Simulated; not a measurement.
## Electronic structure of GaSbN$_{2}$ (slab) in real space

Input file:

```
crystal:
  lattice:
    - [4.3491655207, 0.0, 0.0]
    - [-2.1745827604, 3.7664878262, 0.0]
    - [0.0, 0.0, 19.2051453226]
  atoms:
    - { symbol: Ga, position: [0.3333333333, 0.6666666667, 0.2449939974] }
    - { symbol: Sb, position: [0.6666666667, 0.3333333333, 0.208277518] }
    - { symbol: "N", position: [0.3333333333, 1.3333333333, 0.4220298876] }
    - { symbol: "N", position: [0.3333333333, 1.3333333333, 0.4793062051] }
basis:
  ecutwfc: 420
kpoints:
  mp_grid: { grid: [6, 6, 1] }
hamiltonian:
  xc: pbe
  pseudopotentials: { kind: paw, paw: { folder: soft_1 } }
  dispersion: d3bj
scf:
  occupations: { method: gaussian, width: 0.05 }
output:
  forces: true
  eigenvalues: true
  write_density: true
  write_potential: true
  elf: true
  volumetric_format: npy
efield:
  axis: 3
  dipole_correction: true
  ramp_width: 0.04
```

Launched as:

```sh
dft run input.yaml --threads 1 --pin off --max-ram 3072MiB --backend cpu --events-out ev --progress --plain --runs-dir out
```

A point of a scan over the structure, not its minimum; not relaxed (largest force 0.4 eV/Å); PAW files of the earlier set (soft_1).

Theory: DFT PBE+D3(BJ), scalar-relativistic, plane waves, PAW.

Core electrons are frozen (PAW), and the valence fields are smoothed inside the atomic spheres.

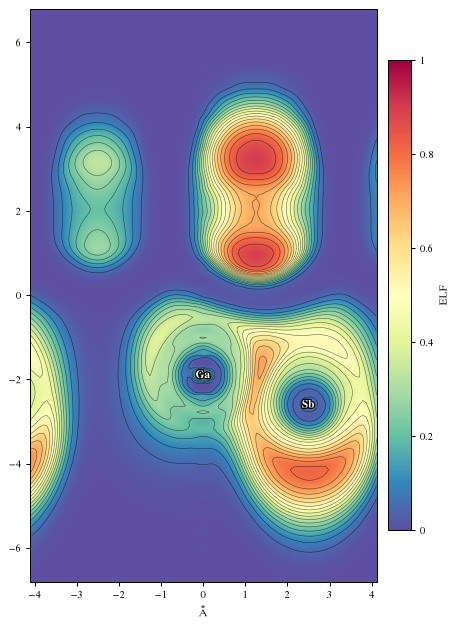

Figure 1. Electron localisation function on the (110) plane of the calculation cell, a cut from vacuum to vacuum.

Q: What does the map show?

A:
- Atoms in the plane: Ga and Sb.
- Atoms just off the plane (N, 0.7 Å away) can leave unmarked features too.
- Ga–Sb (2.61 Å): the ELF peaks at about 0.70 between the atoms.
- The ELF also peaks beside N, away from the bonds: lone-pair regions.

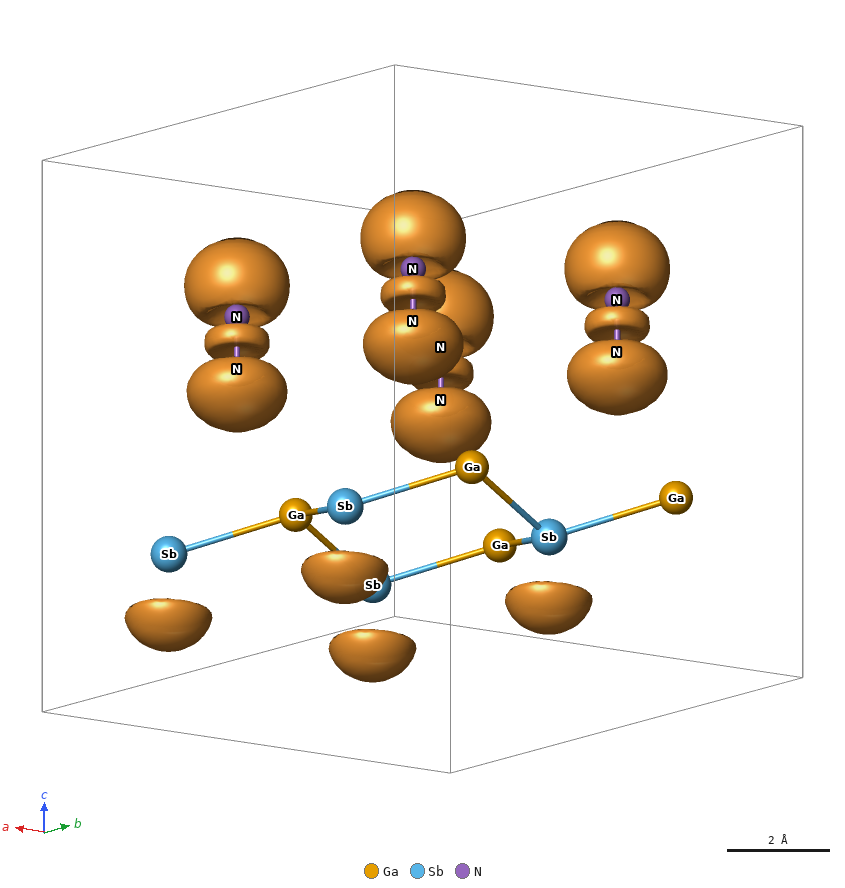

Figure 2. Isosurface of the electron localisation function at 0.75 (orange), seen at an oblique angle. Only the valence region is drawn (cores and ρ < 0.01 e/Å³ removed). Sticks mark near contacts.

Q: Where are the electrons localised?

A: At this value the surface marks out one region between bonded N–N atoms (shared pairs), two lobes on N, pointing away from the bonds (lone pairs) and one lobe on Sb, pointing away from the bonds (lone pairs), counted in one cell of 4 atoms. Counts are for one cell; the picture repeats the cell along the surface.


N–N (1.10 Å): the ELF peaks at about 0.85 between the atoms (inside overlapping PAW spheres, so only a guide): a multiple bond.

Q: Metal or insulator at this level of theory?

A: It is gapped, with a Kohn–Sham gap of 0.94 eV on the k-point mesh, an upper bound to the gap of this method.

Timing: the PBE+D3(BJ) single point behind this (4 atoms in its input) took 35 s on one thread of Arm Neoverse N1, with a peak memory of 0.47 GiB. The host was shared, and the program was a development build.
